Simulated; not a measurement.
# Aqueous NH4+ and F-, 4.6 mol of salt per kg of water at 300 K (84 atoms): cheaper and dearer calculations compared, part 2 of 3

One fixed geometry of aqueous NH4+ and F-, 4.6 mol of salt per kg of water at 300 K (84 atoms) is solved on a ladder of settings. A setting counts as converged where the r.m.s. difference of forces stays under 1 % of the r.m.s. force.

Kohn-Sham DFT, PBE+D3(BJ), PAW (set soft_2), plane waves.

The cell: 2 N, 56 H, 24 O and 2 F. The network of contacts between molecules at the start is that of the classical potential that made the cell. The concentration wasn't checked against solubility and may exceed it. The density was typed from a rule of thumb and may lie off the real one at this temperature. The Brillouin zone is sampled at Γ only, in a cell whose shortest periodic width is 9 Å.

So far. Step 3 (Support functions high): The refusal is over memory: the job needs 8.47 GiB where 8.00 GiB were allowed. Step 4 (Dispersion off): Forces differ from the reference by 2.6 meV/Å r.m.s., 0.43 % of their size; the pressure by +0.68 GPa.

### Step 5. Functional HSE06+D3(BJ)

HSE06 mixes in a quarter of exact exchange at short range, which counters self-interaction, at a higher cost. Besides, the parameters of the dispersion term change with the functional.

This step: Kohn-Sham DFT, HSE06+D3(BJ), PAW (set soft_2), plane waves.

Contents of input.yaml:

```yaml
crystal:
  lattice:
    - [9.20558, 0.0, 0.0]
    - [0.0, 9.20558, 0.0]
    - [0.0, 0.0, 9.20558]
  atoms:
    [... the 84 atom lines of step 2 ...]
kpoints:
  mp_grid: { grid: [1, 1, 1] }
hamiltonian:
  xc: hse06
  dispersion: d3bj
scf:
  occupations: { method: gaussian, width: 0.025 }
output:
  forces: true
  stress: true
  populations: true
  dos:
    method: { smearing: { sigma: 0.1 } }
    de: 0.1
    projected: { site_lists: { F: [F], H: [H], "N": ["N"], O: [O] } }
  eigenvalues: true
```

On the command line:

```console
> dft run input.yaml --threads 4 --pin off --max-ram 8192MiB --backend cpu --events-out ev --progress --plain --runs-dir out
```

What it wrote:

```text
Warning: output.stress: scf.convergence.dr2_threshold = 1e-7 eV (the SCF's general default) is looser than the 1.6e-9 eV advised for a printed stress (1e-10 eV for each atom of the cell: 84, of which 16 are counted). What an SCF threshold leaves in a stress goes as its square root, and in the free energy as the threshold itself, and one threshold admits the most on a small cell: [...]
Warning: output.stress: scf.exx.energy_threshold = 1e-6 eV is looser than the 1.6e-7 eV advised for a stress under a hybrid functional (1e-8 eV for each atom of the cell: 84, of which 16 are counted). Every SCF of the exchange loop can meet its threshold on dr2 while the loop round them stops early: [...]
exact exchange: scf.exx.singularity resolves to wigner_seitz, which cuts the screened interaction at the faces of the exchange supercell's Wigner-Seitz cell, so that each pair interacts once, at the shortest of its separations (the periodic images that this leaves out come, [...]
[...]
Crystal: 84 atoms, lattice volume = 780.106 Å³
Basis set: ecut = 420 eV, 15275 PW (Γ), exchange–correlation on 128×128×128 points (8 copies of the dense FFT grid, shifted against one another)
Bands: 196, of which v1, the nominal top of the filled ones, is band 112 counted from 1 (111 counted from 0)
Symmetry: 1 space group operations
[...]
k-points: 1
[...]
SCF iter   1: F=—  HF=-16908.162174 eV  |F-HF|=—  |Δ(HF+E_count)|=         —  Δρ=3.11e-3  dr2=8.96e-2  ethr=1.77e-3  ⟨swp⟩=14.0  Hψ=1095  notcnv=0
[...]
SCF iter   4: F=-16908.108584 eV  HF=-16908.109151 eV  |F-HF|=5.68e-4  |Δ(HF+E_count)|=   3.13e-3  Δρ=3.31e-4  dr2=5.57e-4  ethr=1.23e-6  ⟨swp⟩=3.0  Hψ=386  notcnv=0
SCF 1 stopped early in 4 iterations: F = -16908.108584 eV  dr2 = 5.57e-4
[...]
Exchange kernel: α = 0.2500, screened, ω = 0.2079 Å⁻¹, Wigner–Seitz truncation, v(0) = 862.6339 eV·Å³, q-mesh 1×1×1, nearest image of the exchange supercell L = 9.21 Å, pair-density grid 45×45×45, without the augmentation charges, whose exchange is taken in its separable form (sized by the pseudopotential files, 64×64×64 at the most)
Frozen-core exchange: fock
SCF iter   1: F=—  HF=-16903.690782 eV  |F-HF|=—  |Δ(HF+E_count)|=         —  Δρ=6.12e-3  dr2=2.15e-1  ethr=2.49e-6  ⟨swp⟩=14.0  Hψ=1012  notcnv=0
[...]
iter 7 solved again at ethr=5.36e-10 eV; its pass at ethr=1.95e-8 eV (dr2=1.20e-6 eV) is discarded
SCF iter   7: F=-16903.684877 eV  HF=-16903.684878 eV  |F-HF|=2.85e-7  |Δ(HF+E_count)|=   1.32e-5  Δρ=2.26e-5  dr2=2.33e-6  ethr=5.36e-10  ⟨swp⟩=6.0  Hψ=925  notcnv=0
SCF 2 stopped early in 7 iterations: F = -16903.684877 eV  dr2 = 2.33e-6
  Residual-converged pass: ⟨swp⟩=3.0  Hψ=316  notcnv=0  max |occ|·‖R‖ = 6.1e-6 eV (tolerance 6.7e-6 eV)  dr2=2.33e-6  dr2_onsite=1.28e-7  max |Δocc| = 0.0e0
[...]
hybrid outer 1: dexx = +7.166e-2 eV, tail = 7.59e-5 eV
[...]
Frozen-core exchange: fock
SCF iter   1: F=—  HF=-16903.684411 eV  |F-HF|=—  |Δ(HF+E_count)|=         —  Δρ=2.56e-5  dr2=2.87e-6  ethr=1.69e-7  ⟨swp⟩=10.0  Hψ=571  notcnv=0
[...]
SCF iter   4: F=-16903.684411 eV  HF=-16903.684411 eV  |F-HF|=7.24e-10  |Δ(HF+E_count)|=   3.17e-9  Δρ=5.79e-7  dr2=1.84e-9  ethr=3.21e-11  ⟨swp⟩=5.0  Hψ=333  notcnv=0  defer=1
SCF 3 converged in 4 iterations: F = -16903.684411 eV  dr2 = 1.84e-9
[...]
hybrid outer 2: dexx = +7.041e-7 eV, tail = 1.69e-8 eV, Δε = 1.16e-3 eV (about 1.77e-5 eV left of the loop's levels), ΔF = 5.19e-3 eV/Å (tail 3.76e-4)
hybrid SCF converged: 2 outer / 11 inner (+4 warm-up), last move |dexx| = 7.04e-7 eV, tail = 1.69e-8 eV
Stability not checked: this state was not tested for a lower state beside it, because the functional holds exact exchange (a hybrid, or Hartree-Fock), whose exchange loop this test does not read (fock_operator; see scf.lower_state_search)
Free energy (F): -16903.684411 eV
Frozen-core exchange: fock
[...]
Internal energy: -16903.684411 eV  (E = F + TS)
E sigma→0 (E₀):  -16903.684411 eV
Fermi energy:    0.008267 eV
[...]
Σ components = -16903.684411   (vs F -16903.684411, Δ=3.64e-12)
--- Forces (eV/Å), atoms counted from 1 ---
  atom   1  N      1.68562819    -2.37550376     1.00360098
  atom   2  H     -0.66198648     0.01607135     0.68761187
  atom   3  H     -0.91371088     1.19681138     0.58473652
  atom   4  H     -0.14993811     1.52784527    -0.65441472
[...]
atom  84  F     -0.01203965     0.24001801     0.67151352
  max |Σ_I F_I| component: 1.75e-4 eV/Å
--- Stress (GPa, compression-positive) ---
       -4.885686       0.866729      -0.276435
        0.866729      -3.247334      -0.589377
       -0.276435      -0.589377      -3.676141
  P = ⅓ Tr σ = -3.9364 GPa (-39.364 kbar)
--- Band table (eV) ---
[...]
--- Löwdin populations: 84 sites ---
  site symbol       q [e]
     0      N      5.5231
     1      H      0.6359
     2      H      0.6650
[...]
83      F      7.6245
  spilling = 0.010871 (of n_electrons = 224.000000)
```

Elapsed: 56 s, on 4 threads of Arm Neoverse V2, shared host; peak memory 1.4 GiB; 3.4 min of CPU time.

The program notes that the exchange threshold is loose for the stress and the SCF threshold is loose for the stress.

Forces differ from the reference by 337 meV/Å r.m.s., 56 % of their size; the pressure by -2.3 GPa and the gap by +1.9 eV. It took 56 s and 15 cycles; the reference's time can't be set against it, since the two runs asked for unlike analyses.

Numbers from this run:

```yaml
free_energy: -16903.6844 eV
free_energy_per_atom: -201.2343 eV/atom
scf_cycles: 15
pressure: -3.936 GPa
r_m_s_force_component: 0.8294 eV/Å
longest_force: 3.081 eV/Å
fermi_energy: 0.008267 eV
spacing_of_highest_filled_and_lowest_empty_level: 5.436 eV
spilling_of_the_projection: 0.01087
```

Length of the force by element:

```csv
element,coordination,atoms,mean length of the force (eV/Å),spread,least,most
F,all,2,0.554,0.160,0.394,0.713
H,all,56,1.43,0.355,0.458,2.07
N,all,2,2.85,0.227,2.63,3.08
O,all,24,1.12,0.414,0.290,1.77
```

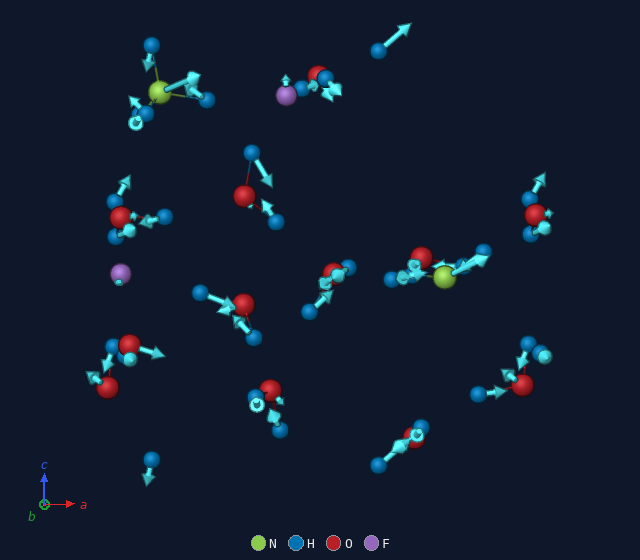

Forces as arrows; the longest in the cell is 3.08 eV/Å. Drawn is a slice 4 Å thick, seen along the normal of the ac plane. Bonds to atoms that aren't drawn are left out.

Löwdin charges by element (they lack the spilled electrons, 0.029 e an atom on average):

| element | coordination | atoms | mean charge (e) | spread | least | most |
| --- | --- | --- | --- | --- | --- | --- |
| F | all | 2 | -0.600 | 0.0241 | -0.625 | -0.576 |
| H | all | 56 | 0.39 | 0.0181 | 0.335 | 0.413 |
| N | all | 2 | -0.522 | 7.0e-4 | -0.523 | -0.522 |
| O | all | 24 | -0.715 | 0.0246 | -0.768 | -0.673 |

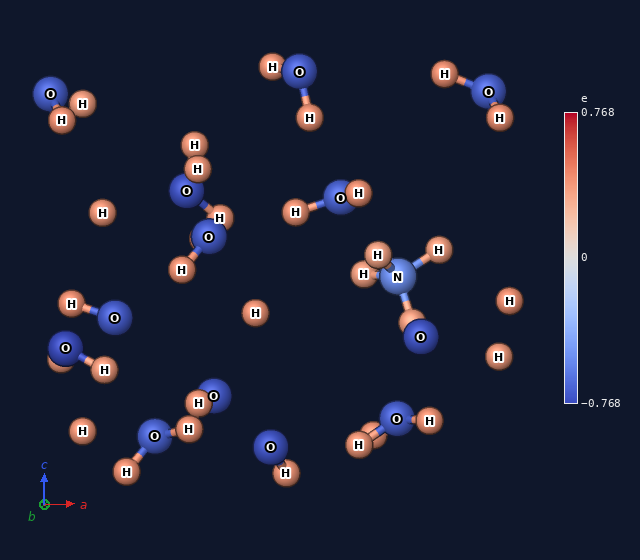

Atoms coloured by Löwdin charge. Drawn is a slice 4 Å thick, seen along the normal of the ac plane. Bonds to atoms that aren't drawn are left out.

States in the cell by windows of 1 eV, zero at the Fermi level; the larger projections on atomic orbitals stand beside the total:

| from (eV) | to (eV) | total | O p | H s | F p | N p |
| --- | --- | --- | --- | --- | --- | --- |
| -10 | -9 | 22.1 | 11.1 | 6.3 | 0.4 | 4.1 |
| -9 | -8 | 2.9 | 1.4 | 0.8 | 0.0 | 0.6 |
| -8 | -7 | 13.9 | 9.4 | 1.4 | 1.6 | 0.1 |
| -7 | -6 | 20.0 | 14.4 | 1.3 | 2.0 | 0.4 |
| -6 | -5 | 23.0 | 15.5 | 0.6 | 5.3 | 0.3 |
| -5 | -4 | 36.1 | 33.6 | 0.2 | 1.4 | 0.3 |
| -4 | -3 | 13.0 | 12.7 | 0.0 | 0.1 | 0.1 |
| -3 | -2 | 2.0 | 2.0 | 0.0 | 0.0 | 0.0 |
| -2 | 2 | 0.0 | 0.0 | 0.0 | 0.0 | 0.0 |
| 2 | 3 | 2.0 | 0.1 | 1.3 | 0.0 | 0.0 |
| 3 | 4 | 0.0 | 0.0 | 0.0 | 0.0 | 0.0 |
| 4 | 5 | 6.7 | 0.5 | 3.6 | 0.0 | 0.0 |

Between -26 and -10 eV lie 88 more states.

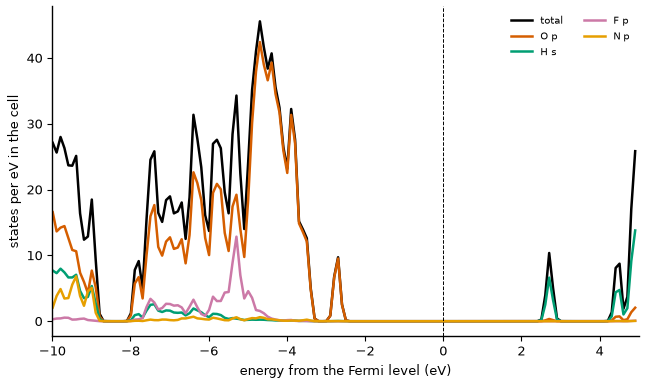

Total and projected density of states, with the broadening of the input.

The levels nearest the highest filled one (over half full), pooled over k-points and spins:

```csv
level less the highest filled one (eV),occupation
-1.16,2
-1.11,2
-1.06,2
-0.906,2
-0.765,2
0,2
5.44,0
7.18,0
7.55,0
7.63,0
7.66,0
8.10,0
```

### Step 6. Functional r2SCAN+D3(BJ) (500 eV)

The meta-GGA r2SCAN uses the kinetic energy density as well as the density and its gradient. Besides, the parameters of the dispersion term change with the functional and the cutoff goes from 420 to 500 eV.

This step: Kohn-Sham DFT, r2SCAN+D3(BJ), PAW (set soft_2), plane waves.

input.yaml: that of step 5 with these lines changed.

```diff
@@ -10,3 +10,3 @@
 hamiltonian:
-  xc: hse06
+  xc: r2scan
   dispersion: d3bj
```

What it wrote:

```text
Warning: the engine holds no damping parameters fitted to this dispersion correction and functional, so the run takes those fitted to r2scan beside the three-body term, which d3bj leaves out (hamiltonian.dispersion, under Limitations)
[...]
Crystal: 84 atoms, lattice volume = 780.106 Å³
Basis set: ecut = 500 eV, 19837 PW (Γ), exchange–correlation on 288×288×288 points (64 copies of the dense FFT grid, shifted against one another)
Bands: 196, of which v1, the nominal top of the filled ones, is band 112 counted from 1 (111 counted from 0)
Symmetry: 1 space group operations
[...]
k-points: 1
[...]
SCF iter   1: F=—  HF=-16942.035805 eV  |F-HF|=—  |Δ(HF+E_count)|=         —  Δρ=6.36e-3  dr2=3.00e-1  dr2_τ=3.70e0  ethr=1.77e-3  ⟨swp⟩=6.0  Hψ=906  notcnv=0  defer=44
[...]
SCF iter   8: F=—  HF=-16940.754173 eV  |F-HF|=—  |Δ(HF+E_count)|=   1.44e-6  Δρ=6.35e-6  dr2=2.33e-7  dr2_τ=2.44e-8  ethr=7.98e-10  ⟨swp⟩=3.0  Hψ=235  notcnv=0  defer=77
SCF iter   9: F=-16940.754173 eV  HF=-16940.754173 eV  |F-HF|=1.26e-8  |Δ(HF+E_count)|=   3.20e-7  Δρ=2.85e-6  dr2=4.84e-8  dr2_τ=5.88e-9  ethr=4.46e-11  ⟨swp⟩=14.0  Hψ=1278  notcnv=0
SCF 1 converged in 9 iterations: F = -16940.754173 eV  dr2 = 4.84e-8
[...]
SCF converged after 9 iterations
Free energy (F): -16940.754173 eV
[...]
Internal energy: -16940.754173 eV  (E = F + TS)
E sigma→0 (E₀):  -16940.754173 eV
Fermi energy:    0.311547 eV
[...]
Σ components = -16940.754173   (vs F -16940.754173, Δ=0.00e0)
--- Forces (eV/Å), atoms counted from 1 ---
  atom   1  N      1.65006383    -2.33275801     0.99838389
  atom   2  H     -0.65681836    -0.00542630     0.64942237
  atom   3  H     -0.85822117     1.17822390     0.55956761
  atom   4  H     -0.15749630     1.52198410    -0.66555932
[...]
atom  84  F      0.03574537     0.23054249     0.67236463
  max |Σ_I F_I| component: 1.05e-4 eV/Å
--- Stress (GPa, compression-positive) ---
       -4.626067       0.861003      -0.241388
        0.861001      -3.077025      -0.567376
       -0.241390      -0.567374      -3.572417
  P = ⅓ Tr σ = -3.7585 GPa (-37.585 kbar)
--- Band table (eV) ---
[...]
--- Löwdin populations: 84 sites ---
  site symbol       q [e]
     0      N      5.5311
     1      H      0.6373
     2      H      0.6673
[...]
83      F      7.6103
  spilling = 0.010693 (of n_electrons = 224.000000)
```

The job ended after 19 s (4 threads; peak memory 2.1 GiB).

Notices of the run: dispersion damping borrowed.

Forces differ from the reference by 255 meV/Å r.m.s., 43 % of their size; the pressure by -2.1 GPa and the gap by +0.61 eV. It took 19 s and 9 cycles; the reference's time can't be set against it, since the two runs asked for unlike analyses.

### Step 7. Accuracy high

The program's preset is set to high. The cutoff stays at 420 eV, so this doesn't test the plane-wave basis.

This step: Kohn-Sham DFT, PBE+D3(BJ), PAW (set soft_2), plane waves.

input.yaml, the sections that differ from step 6:

```yaml
hamiltonian:
  xc: pbe
  dispersion: d3bj
output:
  forces: true
  stress: true
  populations: intrinsic
  dos:
    method: { smearing: { sigma: 0.15 } }
    de: 0.1
    projected: { site_lists: { F: [F], H: [H], "N": ["N"], O: [O] } }
  eigenvalues: true
accuracy: high
# crystal, kpoints, scf: as in step 6
```

What it wrote:

```text
[...]
Crystal: 84 atoms, lattice volume = 780.106 Å³
Basis set: ecut = 420 eV, 15275 PW (Γ), exchange–correlation on 144×144×144 points (8 copies of the dense FFT grid, shifted against one another)
Bands: 196, of which v1, the nominal top of the filled ones, is band 112 counted from 1 (111 counted from 0)
Symmetry: 1 space group operations
[...]
k-points: 1
[...]
SCF iter   1: F=—  HF=-16908.827359 eV  |F-HF|=—  |Δ(HF+E_count)|=         —  Δρ=3.21e-3  dr2=9.16e-2  ethr=1.77e-3  ⟨swp⟩=6.0  Hψ=887  notcnv=0  defer=38
[...]
SCF iter  10: F=—  HF=-16908.774855 eV  |F-HF|=—  |Δ(HF+E_count)|=  2.58e-10  Δρ=4.86e-7  dr2=1.60e-9  ethr=1.08e-11  ⟨swp⟩=3.0  Hψ=232  notcnv=0
SCF iter  11: F=-16908.774855 eV  HF=-16908.774855 eV  |F-HF|=3.09e-10  |Δ(HF+E_count)|=   1.18e-9  Δρ=3.28e-7  dr2=5.76e-10  ethr=1.00e-12  ⟨swp⟩=4.0  Hψ=508  notcnv=0
SCF 1 converged in 11 iterations: F = -16908.774855 eV  dr2 = 5.76e-10
[...]
SCF converged after 11 iterations
Free energy (F): -16908.774855 eV
[...]
Internal energy: -16908.774855 eV  (E = F + TS)
E sigma→0 (E₀):  -16908.774855 eV
Fermi energy:    0.510237 eV
[...]
Σ components = -16908.774855   (vs F -16908.774855, Δ=0.00e0)
--- Forces (eV/Å), atoms counted from 1 ---
  atom   1  N      1.61816301    -2.21032174     1.09922096
  atom   2  H     -0.78502804    -0.31508412     0.51267692
  atom   3  H     -0.52031632     1.09016066     0.50189147
  atom   4  H     -0.31042649     1.78296457    -0.88451540
[...]
atom  84  F      0.04229557     0.24334458     0.67518422
  max |Σ_I F_I| component: 4.44e-6 eV/Å
--- Stress (GPa, compression-positive) ---
       -2.379884       0.780372      -0.137896
        0.780372      -0.873415      -0.498172
       -0.137896      -0.498172      -1.698819
  P = ⅓ Tr σ = -1.6507 GPa (-16.507 kbar)
--- Band table (eV) ---
[...]
--- intrinsic populations: 84 sites ---
  site symbol       q [e]
     0      N      5.6187
     1      H      0.6550
     2      H      0.6844
[...]
83      F      7.6111
  spilling = 0.000000 (of n_electrons = 224.000000)
```

Run time: 5.9 s. Hardware: 4 threads; peak memory 0.86 GiB; 22 s of CPU time.

Forces differ from the reference by 0.011 meV/Å r.m.s., 0.0018 % of their size, well within a tolerance of 1 %.

### Step 8. Functional RPBE+D3(BJ)

This functional strengthens the gradient correction of exchange, which tends to weaken binding against PBE. Besides, the parameters of the dispersion term change with the functional.

This step: Kohn-Sham DFT, RPBE+D3(BJ), PAW (set soft_2), plane waves.

input.yaml: that of step 7 with these lines changed.

```diff
@@ -10,3 +10,3 @@
 hamiltonian:
-  xc: pbe
+  xc: rpbe
   dispersion: d3bj
@@ -17,3 +17,3 @@
   stress: true
-  populations: intrinsic
+  populations: true
   dos:
@@ -23,2 +23 @@
   eigenvalues: true
-accuracy: high
```

What it wrote:

```text
[...]
Crystal: 84 atoms, lattice volume = 780.106 Å³
Basis set: ecut = 420 eV, 15275 PW (Γ), exchange–correlation on 128×128×128 points (8 copies of the dense FFT grid, shifted against one another)
Bands: 196, of which v1, the nominal top of the filled ones, is band 112 counted from 1 (111 counted from 0)
Symmetry: 1 space group operations
[...]
k-points: 1
[...]
SCF iter   1: F=—  HF=-16968.662178 eV  |F-HF|=—  |Δ(HF+E_count)|=         —  Δρ=5.09e-3  dr2=1.65e-1  ethr=1.77e-3  ⟨swp⟩=6.0  Hψ=899  notcnv=0  defer=39
[...]
SCF iter   8: F=—  HF=-16968.557438 eV  |F-HF|=—  |Δ(HF+E_count)|=   1.85e-7  Δρ=5.23e-6  dr2=1.53e-7  ethr=5.12e-10  ⟨swp⟩=3.0  Hψ=238  notcnv=0  defer=77
SCF iter   9: F=-16968.557438 eV  HF=-16968.557438 eV  |F-HF|=9.63e-9  |Δ(HF+E_count)|=   1.27e-8  Δρ=1.77e-6  dr2=1.91e-8  ethr=4.46e-11  ⟨swp⟩=13.0  Hψ=1156  notcnv=0
SCF 1 converged in 9 iterations: F = -16968.557438 eV  dr2 = 1.91e-8
[...]
SCF converged after 9 iterations
Free energy (F): -16968.557438 eV
[...]
Internal energy: -16968.557438 eV  (E = F + TS)
E sigma→0 (E₀):  -16968.557438 eV
Fermi energy:    0.719284 eV
[...]
Σ components = -16968.557438   (vs F -16968.557438, Δ=0.00e0)
--- Forces (eV/Å), atoms counted from 1 ---
  atom   1  N      1.60975243    -2.25219770     1.07211585
  atom   2  H     -0.73155152    -0.20918864     0.54679215
  atom   3  H     -0.60056515     1.11563936     0.51135503
  atom   4  H     -0.26961320     1.71855393    -0.82713353
[...]
atom  84  F      0.06031119     0.26107056     0.66189795
  max |Σ_I F_I| component: 3.24e-5 eV/Å
--- Stress (GPa, compression-positive) ---
       -2.103365       0.843114      -0.127831
        0.843114      -0.612694      -0.507745
       -0.127831      -0.507745      -1.423554
  P = ⅓ Tr σ = -1.3799 GPa (-13.799 kbar)
--- Band table (eV) ---
[...]
--- Löwdin populations: 84 sites ---
  site symbol       q [e]
     0      N      5.5081
     1      H      0.6448
     2      H      0.6740
[...]
83      F      7.5908
  spilling = 0.011048 (of n_electrons = 224.000000)
```

It took 5.1 s on 4 threads; peak memory 0.8 GiB; 19 s of CPU time.

Forces differ from the reference by 59 meV/Å r.m.s., 9.8 % of their size; the pressure by +0.27 GPa and the gap by +0.15 eV.

### Step 9. Norm-conserving potentials (1320 eV)

Another set of potentials is tried, to see how much of the result hangs on them. Both sets freeze the same number of core electrons. Besides, the cutoff goes from 420 to 1320 eV.

This step: Kohn-Sham DFT, PBE+D3(BJ), norm-conserving pseudopotentials, plane waves.

input.yaml: that of step 8 with these lines changed.

```diff
@@ -10,4 +10,5 @@
 hamiltonian:
-  xc: rpbe
+  xc: pbe
   dispersion: d3bj
+  pseudopotentials: { kind: nc }
 scf:
@@ -19,3 +20,3 @@
   dos:
-    method: { smearing: { sigma: 0.15 } }
+    method: { smearing: { sigma: 0.08 } }
     de: 0.1
```

What it wrote:

```text
[...]
Crystal: 84 atoms, lattice volume = 780.106 Å³
Basis set: ecut = 1320 eV, 84823 PW (Γ), exchange–correlation on 240×240×240 points (8 copies of the dense FFT grid, shifted against one another)
Bands: 196, of which v1, the nominal top of the filled ones, is band 112 counted from 1 (111 counted from 0)
Symmetry: 1 space group operations
[...]
k-points: 1
[...]
SCF iter   1: F=—  HF=-14031.614820 eV  |F-HF|=—  |Δ(HF+E_count)|=         —  Δρ=1.23e-1  dr2=9.55e1  ethr=3.10e-3  ⟨swp⟩=6.0  Hψ=930  notcnv=0  defer=47
[...]
SCF iter  10: F=—  HF=-14003.104711 eV  |F-HF|=—  |Δ(HF+E_count)|=   2.96e-6  Δρ=1.30e-5  dr2=7.88e-7  ethr=5.83e-9  ⟨swp⟩=2.0  Hψ=223  notcnv=0  defer=77
SCF iter  11: F=-14003.104712 eV  HF=-14003.104712 eV  |F-HF|=8.87e-9  |Δ(HF+E_count)|=   2.65e-7  Δρ=4.00e-6  dr2=8.51e-8  ethr=4.46e-11  ⟨swp⟩=17.0  Hψ=1638  notcnv=0
SCF 1 converged in 11 iterations: F = -14003.104712 eV  dr2 = 8.51e-8
SCF converged after 11 iterations
Free energy (F): -14003.104712 eV
[...]
Internal energy: -14003.104712 eV  (E = F + TS)
E sigma→0 (E₀):  -14003.104712 eV
Fermi energy:    0.504808 eV
[...]
Σ components = -14003.104712   (vs F -14003.104712, Δ=0.00e0)
--- Forces (eV/Å), atoms counted from 1 ---
  atom   1  N      1.61647626    -2.20643328     1.08446476
  atom   2  H     -0.78622975    -0.31339992     0.52016014
  atom   3  H     -0.53462903     1.09407407     0.50302314
  atom   4  H     -0.30040149     1.76856219    -0.86817670
[...]
atom  84  F      0.04951515     0.24234871     0.67831375
  max |Σ_I F_I| component: 1.13e-4 eV/Å
--- Stress (GPa, compression-positive) ---
       -2.576284       0.785231      -0.148501
        0.785231      -1.064786      -0.507026
       -0.148501      -0.507026      -1.856927
  P = ⅓ Tr σ = -1.8327 GPa (-18.327 kbar)
--- Band table (eV) ---
[...]
--- Löwdin populations: 84 sites ---
  site symbol       q [e]
     0      N      5.5114
     1      H      0.6457
     2      H      0.6751
[...]
83      F      7.5814
  spilling = 0.011342 (of n_electrons = 224.000000)
```

It took 26 s on 4 threads; peak memory 2.9 GiB; 100 s of CPU time.

Forces differ from the reference by 23 meV/Å r.m.s., 3.9 % of their size; the pressure by -0.18 GPa and the gap by -0.020 eV. It took 26 s and 11 cycles; the reference's time can't be set against it, since the two runs asked for unlike analyses.

(Part 2 of 3 ends here.)

[Logs are printed without paths, hosts, clocks, repeated set-up lines and the standing remarks that a program may print on its own settings, such as how far it seeks lower states.]

[Hosts, paths, dates, database ids (printed as entryN), source tags and the programs' standing remarks are cut or masked in the printed files.]
